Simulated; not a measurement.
**HfPbO3: one candidate of a structure search**

Where does this trial cell of HfPbO3 go when cell and atoms are let free?

Program: an electronic-structure code. Level of theory: DFT PBE, scalar-relativistic, plane waves, PAW. These are calculated values, not measurements.

### Step 1. The starting structure

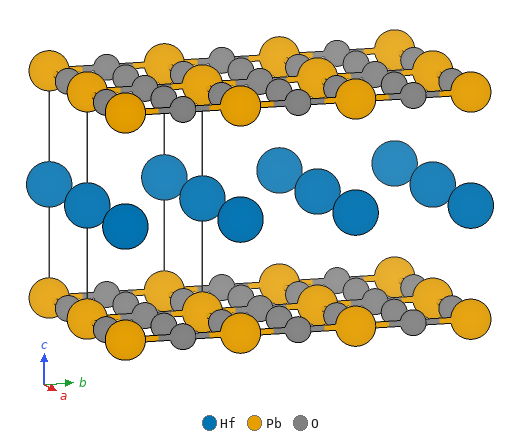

Start, viewed slightly off an axis; hafnium blue, lead amber, oxygen grey. 2×3×1 cells are drawn. Atoms on the faces are drawn again on the opposite ones.

Coordinates:

```
CELL_PARAMETERS angstrom
3.52947 0.00000 0.00000
0.00000 3.52947 0.00000
0.00000 0.00000 6.72534
ATOMIC_POSITIONS crystal
Hf 0.00000 0.00000 0.50000
Pb 0.00000 0.00000 0.00000
O 0.00000 0.50000 0.00000
O 0.50000 0.00000 0.00000
O 0.50000 0.50000 0.00000
```

The cell is invented: random cell by space group and Wyckoff sites (P4/mmm, No. 123). Lengths come from tabulated atomic sizes and are only a guess.

### Step 2. The guess as it stands, on a coarse mesh

Input file input.yaml:

```yaml
crystal:
  lattice:
    - [3.5294672, 0.0, 0.0]
    - [0.0, 3.5294672, 0.0]
    - [0.0, 0.0, 6.72534001]
  atoms:
    - { symbol: Hf, position: [0.0, 0.0, 0.5] }
    - { symbol: Pb, position: [0.0, 0.0, 0.0] }
    - { symbol: O, position: [0.0, 0.5, 0.0] }
    - { symbol: O, position: [0.5, 0.0, 0.0] }
    - { symbol: O, position: [0.5, 0.5, 0.0] }
basis:
  ecutwfc: 420
kpoints:
  mp_grid: { grid: [6, 6, 4] }
hamiltonian:
  xc: pbe
scf:
  occupations: { method: gaussian, width: 0.1 }
  lower_state_search: "off"
output:
  forces: true
  stress: true
  eigenvalues: true
```

On the command line:

```
dft run input.yaml --threads 1 --pin off --max-ram 2560MiB --backend cpu --events-out ev --progress --plain --runs-dir out
```

Standard output, shortened:

```text
[...]
SCF converged after 13 iterations
Free energy (F): -29307.089727 eV
[...]
E sigma→0 (E₀):  -29307.066116 eV
Entropy (-TS):   -0.047222 eV (-9.444 meV/atom)
Fermi energy:    11.373844 eV
[...]
--- Forces (eV/Å), atoms counted from 1 ---
  atom   1  Hf     0.00000000     0.00000000     0.00000000
  atom   2  Pb     0.00000000     0.00000000     0.00000000
  atom   3  O      0.00000000     0.00000000     0.00000000
  atom   4  O      0.00000000    -0.00000000    -0.00000000
  atom   5  O      0.00000000    -0.00000000    -0.00000000
[...]
--- Stress (GPa, compression-positive) ---
      111.993688       0.000000      -0.000000
        0.000000     111.993688      -0.000000
       -0.000000      -0.000000       1.292937
  P = ⅓ Tr σ = 75.0934 GPa (750.934 kbar)
--- Band table (eV; the first three rows and the last of 30) ---
[...]
```

Wall time 8.2 s (1 thread of Intel Xeon at 2.70GHz, shared host); peak memory 0.42 GiB.

From the probe: pressure 75.1 GPa, largest force 0.00 eV/Å, gap on this mesh none (metal). A guess like this is first relaxed loosely on the coarse mesh.

### Step 3. Coarse relaxation

Edit input.yaml of step 2 so:

```diff
@@ -24 +24,6 @@
   eigenvalues: true
+relax:
+  adjacent_minimum: "off"
+  f_tol: 0.04
+  max_steps: 70
+  cell: { stress_tol: 0.4 }
```

On the command line:

```
dft run input.yaml --threads 1 --pin off --max-ram 2560MiB --backend cpu --events-out ev --progress --plain --runs-dir out
```

Standard output:

```text
Warning: RAYON_NUM_THREADS=1 ignored (pool sized by the plan → 1); use --threads N
Engine: dft, x86_64-unknown-linux-gnu
Pseudopotentials: kind: paw
Pseudopotential: Hf, paw, valence charge 26, recommended cutoff 420 eV (normal), Hf.paw
Pseudopotential: Pb, paw, valence charge 14, recommended cutoff 420 eV (normal), Pb.paw
Pseudopotential: O, paw, valence charge 6, recommended cutoff 420 eV (normal), O.paw
Functional definition: PBE
  parameter kappa = 0.804
  parameter beta = 0.06672455060314922
  exchange = pbe_x(kappa = kappa, mu = beta*pi^2/3)
  correlation = pbe_c(beta = beta)
Crystal: 5 atoms, lattice volume = 83.778 Å³
Basis set: ecut = 420 eV, 1619 PW (Γ), exchange–correlation on 48×48×90 points (8 copies of the dense FFT grid, shifted against one another)
Bands: 35, of which v1, the nominal top of the filled ones, is band 29 counted from 1 (28 counted from 0)
Symmetry: 16 space group operations
Space group: P4/mmm (ITA 123), of the structure as read, at distance tolerance 4.4e-5 Å
k-points: 30 of 144
Non-local potential: Hf, projectors of the file, l = 0: 3, l = 1: 2, l = 2: 2, l = 3: 3
Non-local potential: Pb, projectors of the file, l = 0: 2, l = 1: 2, l = 2: 2, l = 3: 2
Non-local potential: O, projectors of the file, l = 0: 2, l = 1: 2, l = 2: 1
PAW form: soft (Blöchl's): semilocal exchange-correlation on the pseudo side does not see the compensation charge
PAW one-centre angular grid: Hf, 590 points (default); XC on 64 Gauss nodes
PAW one-centre angular grid: Pb, 590 points (default); XC on 64 Gauss nodes
PAW one-centre angular grid: O, 110 points (default); XC on 64 Gauss nodes
Initial density: superposition of atomic densities (neutral atoms: chi_scale 0, normalization atom), corrected by the library's trained network
Initial wavefunctions: pseudopotential atomic-orbital guess
Functional: x = pbe(κ = 0.804, μ = 0.2195149727645171), c = pbe(β = 0.06672455060314922)
SCF iter   1: F=—  HF=-29307.232932 eV  |F-HF|=—  |Δ(HF+E_count)|=         —  Δρ=2.34e-2  dr2=1.48e0  ethr=1.77e-3  ⟨swp⟩=7.5  Hψ=5065  notcnv=0
preconditioner: auto → LDOS  [metal: Δε(μ)=0.022 eV  Ē_g=13.282 eV  σ=0.100 eV  W_gap=0.12  n_scr=20 (ndim 8)  ℏωp=28.7 eV  f_vac=0.035  D(μ)=9.51/eV (n_scr^D=148)  β→1.0]
SCF iter   2: F=—  HF=-29307.118065 eV  |F-HF|=—  |Δ(HF+E_count)|=   1.15e-1  Δρ=1.61e-2  dr2=1.95e-1  ethr=1.77e-3  ⟨swp⟩=2.7  Hψ=1488  notcnv=0  defer=8
SCF iter   3: F=—  HF=-29307.108948 eV  |F-HF|=—  |Δ(HF+E_count)|=   9.12e-3  Δρ=1.02e-2  dr2=1.33e-1  ethr=3.35e-4  ⟨swp⟩=2.9  Hψ=1607  notcnv=0  defer=10
SCF iter   4: F=—  HF=-29307.098986 eV  |F-HF|=—  |Δ(HF+E_count)|=   9.96e-3  Δρ=7.64e-3  dr2=4.22e-2  ethr=2.30e-4  ⟨swp⟩=2.5  Hψ=1453  notcnv=0  defer=10
SCF iter   5: F=—  HF=-29307.094519 eV  |F-HF|=—  |Δ(HF+E_count)|=   4.47e-3  Δρ=4.78e-3  dr2=1.65e-2  ethr=7.27e-5  ⟨swp⟩=2.1  Hψ=1667  notcnv=0  defer=12
SCF iter   6: F=—  HF=-29307.091407 eV  |F-HF|=—  |Δ(HF+E_count)|=   3.11e-3  Δρ=3.45e-3  dr2=1.14e-2  ethr=2.85e-5  ⟨swp⟩=2.6  Hψ=1758  notcnv=0  defer=14
SCF iter   7: F=—  HF=-29307.090504 eV  |F-HF|=—  |Δ(HF+E_count)|=   9.03e-4  Δρ=1.13e-3  dr2=6.99e-4  ethr=1.97e-5  ⟨swp⟩=1.7  Hψ=1212  notcnv=0  defer=15
SCF iter   8: F=—  HF=-29307.090454 eV  |F-HF|=—  |Δ(HF+E_count)|=   5.01e-5  Δρ=5.38e-4  dr2=3.17e-4  ethr=1.21e-6  ⟨swp⟩=3.3  Hψ=2253  notcnv=0  defer=15
SCF iter   9: F=—  HF=-29307.090479 eV  |F-HF|=—  |Δ(HF+E_count)|=   2.52e-5  Δρ=1.70e-4  dr2=2.90e-5  ethr=5.47e-7  ⟨swp⟩=1.8  Hψ=1197  notcnv=0  defer=15
SCF iter  10: F=—  HF=-29307.089726 eV  |F-HF|=—  |Δ(HF+E_count)|=   7.53e-4  Δρ=1.37e-4  dr2=2.67e-5  ethr=5.00e-8  ⟨swp⟩=2.8  Hψ=1945  notcnv=0  defer=15
SCF iter  11: F=—  HF=-29307.089727 eV  |F-HF|=—  |Δ(HF+E_count)|=   4.34e-7  Δρ=3.40e-5  dr2=1.20e-6  ethr=4.61e-8  ⟨swp⟩=1.5  Hψ=1138  notcnv=0  defer=15
SCF iter  12: F=—  HF=-29307.089727 eV  |F-HF|=—  |Δ(HF+E_count)|=   2.41e-7  Δρ=1.31e-5  dr2=2.71e-7  ethr=2.07e-9  ⟨swp⟩=2.3  Hψ=1688  notcnv=0  defer=15
SCF iter  13: F=-29307.089727 eV  HF=-29307.089727 eV  |F-HF|=7.18e-9  |Δ(HF+E_count)|=   1.25e-8  Δρ=3.86e-6  dr2=1.33e-8  ethr=1.72e-10  ⟨swp⟩=9.2  Hψ=4891  notcnv=0
SCF 1 converged in 13 iterations: F = -29307.089727 eV  dr2 = 1.33e-8
relax step   1: F+E_penalty+E_count = -29307.08972663 eV  Δ(F+E_penalty+E_count) = +0.000e0 eV  max|allowed force component| = 1.195e-27 eV/Å  Δτ_max = 0.0000 Å  P = +75.093 GPa  Ω = 83.778 Å³  (13 SCF iters, dr2 threshold 1.00e-7 eV, accepted)
[... from here on, the SCF cycles and remarks between the steps are left out ...]
relax step   2: F+E_penalty+E_count = -29311.59741069 eV  Δ(F+E_penalty+E_count) = -4.508e0 eV  max|allowed force component| = 5.325e-30 eV/Å  Δτ_max = 0.0000 Å  P = +42.498 GPa  Ω = 92.209 Å³  energy of the carried Pulay correction = -1.819e-2 eV  (14 SCF iters, dr2 threshold 5.00e-7 eV, accepted)
relax step   3: F+E_penalty+E_count = -29314.22256913 eV  Δ(F+E_penalty+E_count) = -2.625e0 eV  max|allowed force component| = 5.364e-30 eV/Å  Δτ_max = 0.0000 Å  P = +20.814 GPa  Ω = 100.302 Å³  energy of the carried Pulay correction = -3.327e-2 eV  (13 SCF iters, dr2 threshold 5.00e-7 eV, accepted)
relax step   4: F+E_penalty+E_count = -29315.50892896 eV  Δ(F+E_penalty+E_count) = -1.286e0 eV  max|allowed force component| = 3.116e-30 eV/Å  Δτ_max = 0.0000 Å  P = +6.336 GPa  Ω = 107.381 Å³  energy of the carried Pulay correction = -4.420e-2 eV  (14 SCF iters, dr2 threshold 5.00e-7 eV, accepted)
relax step   5: F+E_penalty+E_count = -29315.86319267 eV  Δ(F+E_penalty+E_count) = -3.543e-1 eV  max|allowed force component| = 3.902e-30 eV/Å  Δτ_max = 0.0000 Å  P = +1.859 GPa  Ω = 106.970 Å³  energy of the carried Pulay correction = -3.986e-2 eV  (11 SCF iters, dr2 threshold 5.00e-7 eV, accepted)
relax step   6: F+E_penalty+E_count = -29315.90783442 eV  Δ(F+E_penalty+E_count) = -4.464e-2 eV  max|allowed force component| = 5.640e-30 eV/Å  Δτ_max = 0.0000 Å  P = -0.932 GPa  Ω = 108.080 Å³  energy of the carried Pulay correction = -4.056e-2 eV  (10 SCF iters, dr2 threshold 5.00e-7 eV, accepted)
relax step   7: F+E_penalty+E_count = -29315.91619266 eV  Δ(F+E_penalty+E_count) = -8.358e-3 eV  max|allowed force component| = 1.657e-30 eV/Å  Δτ_max = 0.0000 Å  P = +0.817 GPa  Ω = 104.929 Å³  energy of the carried Pulay correction = -3.344e-2 eV  (9 SCF iters, dr2 threshold 5.00e-7 eV, accepted)
relax step   8: F+E_penalty+E_count = -29315.91867320 eV  Δ(F+E_penalty+E_count) = -2.481e-3 eV  max|allowed force component| = 2.564e-30 eV/Å  Δτ_max = 0.0000 Å  P = +0.012 GPa  Ω = 106.351 Å³  energy of the carried Pulay correction = -3.669e-2 eV  (9 SCF iters, dr2 threshold 5.00e-7 eV, accepted)
relax step   9: F+E_penalty+E_count = -29316.42455270 eV  Δ(F+E_penalty+E_count) = -5.059e-1 eV  max|allowed force component| = 2.840e-30 eV/Å  Δτ_max = 0.0000 Å  P = +5.169 GPa  Ω = 106.351 Å³  stress off target by 7.29e0 GPa  SCF on the basis re-selected at this cell (its energy is not comparable with the rows above)  (10 SCF iters)
relax step  10: F+E_penalty+E_count = -29316.54849043 eV  Δ(F+E_penalty+E_count) = -1.239e-1 eV  max|allowed force component| = 1.278e-29 eV/Å  Δτ_max = 0.0000 Å  P = +1.564 GPa  Ω = 110.816 Å³  energy of the carried Pulay correction = -1.032e-2 eV  (11 SCF iters, dr2 threshold 5.00e-7 eV, accepted)
relax step  11: F+E_penalty+E_count = -29316.54328897 eV  Δ(F+E_penalty+E_count) = +5.201e-3 eV  max|allowed force component| = 4.457e-30 eV/Å  Δτ_max = 0.0000 Å  P = -0.937 GPa  Ω = 114.818 Å³  energy of the carried Pulay correction = -2.295e-2 eV  (10 SCF iters, dr2 threshold 5.00e-7 eV, accepted)
relax step  12: F+E_penalty+E_count = -29316.55633932 eV  Δ(F+E_penalty+E_count) = -1.305e-2 eV  max|allowed force component| = 2.643e-30 eV/Å  Δτ_max = 0.0000 Å  P = -0.052 GPa  Ω = 113.376 Å³  energy of the carried Pulay correction = -1.811e-2 eV  (8 SCF iters, dr2 threshold 5.00e-7 eV, accepted)
relax step  13: F+E_penalty+E_count = -29316.57724656 eV  Δ(F+E_penalty+E_count) = -2.091e-2 eV  max|allowed force component| = 6.863e-30 eV/Å  Δτ_max = 0.0000 Å  P = +0.015 GPa  Ω = 113.376 Å³  stress off target by 7.19e-2 GPa  SCF on the basis re-selected at this cell (its energy is not comparable with the rows above)  (8 SCF iters)
basis re-selected at this cell: Δ(F+E_penalty+E_count) = -2.091e-2 eV, ΔP = +0.068 GPa vs the last step (what re-selecting the basis moved, of the pressure what is left beyond the Pulay correction that the steps carried, after the strain that the cell walked since its last selection, with what the two solves' SCF thresholds leave and, on support functions, any second-order correction that the steps lacked; it is no measure of the basis error at this ecutwfc). This SCF's stress stands 7.19e-2 GPa from its target on what of the cell is left free (relax.cell.stress_tol is 4.00e-1 GPa) and its largest allowed force component is 6.86e-30 eV/Å (relax.f_tol is 4.00e-2 eV/Å): within both
SCF converged after 8 iterations
Free energy (F): -29316.577247 eV
Harris-Foulkes:  -29316.577247 eV  (|F-HF|=5.02e-10)
Internal energy: -29316.539433 eV  (E = F + TS)
E sigma→0 (E₀):  -29316.558340 eV
Entropy (-TS):   -0.037814 eV (-7.563 meV/atom)
Fermi energy:    6.656810 eV
--- Per-component energies (eV) ---
  E_band       = -463.983149
  E_kinetic    = 1219.043799
  E_local      = -9811.992408  (includes V_loc(G=0)·N_el)
  E_nonlocal   = -746.613412
  E_hartree    = 4282.547464
  E_xc         = -731.217550
  E_vxc        = -666.565070  (∫ρ·V_xc dr)
  E_paw        = -17808.801077  (= ΣΔE_a)
  E_vpaw       = 977.042864  (= ΣTr[D̂ρ^β])
  E_aug_tail   = 0.006722  (compensation charges beyond the density's cutoff)
  E_ewald      = -5719.512971
  E_smearing   = -0.037814  (= −TS)
  E_closure    = 0.000000  (closes the sum)
  Σ components = -29316.577247   (vs F -29316.577247, Δ=0.00e0)
--- Forces (eV/Å), atoms counted from 1 ---
  atom   1  Hf    -0.00000000    -0.00000000     0.00000000
  atom   2  Pb     0.00000000    -0.00000000     0.00000000
  atom   3  O     -0.00000000    -0.00000000     0.00000000
  atom   4  O      0.00000000     0.00000000     0.00000000
  atom   5  O      0.00000000     0.00000000     0.00000000
  max |Σ_I F_I| component: 7.20e-30 eV/Å
--- Stress (GPa, compression-positive) ---
        0.059147      -0.000000      -0.000000
       -0.000000       0.059147      -0.000000
       -0.000000      -0.000000      -0.071871
  P = ⅓ Tr σ = 0.0155 GPa (0.155 kbar)
--- Band table (eV; the first three rows and the last of 30) ---
  k-point 0: bands = ["-57.5973", "-26.1854", "-26.1854", "-26.0268", "-12.6475", "-12.2301", "-9.6608", "-9.6608", "-9.6393", "-9.4887", "-8.5493", "-7.6238", "-7.6238", "-7.6148", "-7.5858", "-7.5505", "-7.5157", "-7.5157", "-7.4790", "0.8148", "0.8148", "0.9781", "2.4206", "2.9711", "2.9711", "4.4095", "4.5283", "6.1363", "6.3211", "7.4773", "7.4773", "7.8195", "8.2432", "8.2432", "8.4958"]
[... 3 lines left out ...]
--- Relaxed structure (11 steps of the walk, 11 accepted, 2 SCFs on fresh bases) ---
  F+E_penalty+E_count = -29316.57724656 eV   max|allowed force component| = 6.863e-30 eV/Å   (the final SCF, on the basis selected at the relaxed cell)
  cell:  # Å, volume = 113.3757 Å³
    - [4.340888851314988, 1.5510519284169244e-33, 1.3253091843931269e-33]
    - [-1.5777523528497667e-34, 4.340888851314988, -4.630096327786046e-34]
    - [5.929501361764301e-33, -8.822570183798158e-34, 6.016761955047425]
  atoms:
    - { symbol: Hf, position: [-3.719892853698975e-33, -1.4535220141845416e-33, 0.5] }
    - { symbol: Pb, position: [5.163540556963961e-34, 2.8230577651065835e-34, -1.6824187931689437e-35] }
    - { symbol: O, position: [1.0094168207311148e-33, 0.5, -1.6108265040979257e-36] }
    - { symbol: O, position: [0.5, 4.2666361936592336e-34, 1.7898072267754908e-37] }
    - { symbol: O, position: [0.5, 0.5, 5.5484024030039574e-36] }
```

It took 2.6 min on 1 thread of Intel Xeon at 2.70GHz, shared host; peak memory 0.47 GiB.

Step by step:

| step | energy from step 1 (eV/cell) | largest force component (eV/Å) | pressure (GPa) | volume (Å³) |
| --- | --- | --- | --- | --- |
| 1 | 0.0000 | 0.0000 | 75.09 | 83.78 |
| 2 | -4.5077 | 0.0000 | 42.50 | 92.21 |
| 3 | -7.1328 | 0.0000 | 20.81 | 100.30 |
| 4 | -8.4192 | 0.0000 | 6.34 | 107.38 |
| 5 | -8.7735 | 0.0000 | 1.86 | 106.97 |
| 6 | -8.8181 | 0.0000 | -0.93 | 108.08 |
| 7 | -8.8265 | 0.0000 | 0.82 | 104.93 |
| 8 | -8.8289 | 0.0000 | 0.01 | 106.35 |
| 9 | -9.3348 | 0.0000 | 5.17 | 106.35 |
| 10 | -9.4588 | 0.0000 | 1.56 | 110.82 |
| 11 | -9.4536 | 0.0000 | -0.94 | 114.82 |
| 12 | -9.4666 | 0.0000 | -0.05 | 113.38 |
| 13 | -9.4875 | 0.0000 | 0.02 | 113.38 |

Step 1 is the start. Steps 9, 13 each repeat the geometry before them on a plane-wave basis chosen anew, so the energy can jump there without any move. The walk judges its steps with a correction for the finite basis (Pulay term) that this column leaves out, so accepted steps can climb here and lower ones be refused.

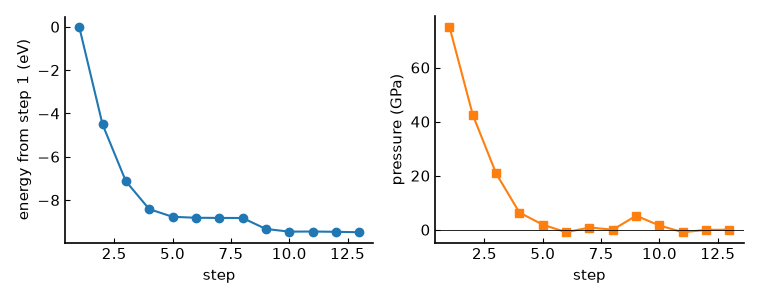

Energy and pressure along the relaxation.

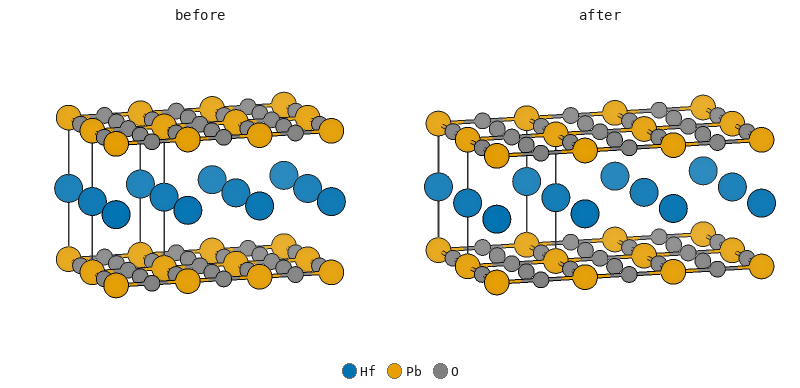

Before and after, at one scale.

|  | before | after | change |
| --- | --- | --- | --- |
| a (Å) | 3.529 | 4.341 | +23.0 % |
| b (Å) | 3.529 | 4.341 | +23.0 % |
| c (Å) | 6.725 | 6.017 | -10.5 % |
| volume (Å³/atom) | 16.76 | 22.68 | +35.3 % |
| shortest distance (Å) | 1.765 | 2.170 | +23.0 % |
| space group (0.01 Å) | P4/mmm | P4/mmm | same |

Forces and stress were held to the start's 16 operations: a distortion of lower symmetry was not tested.

[end of part 1 of 2]
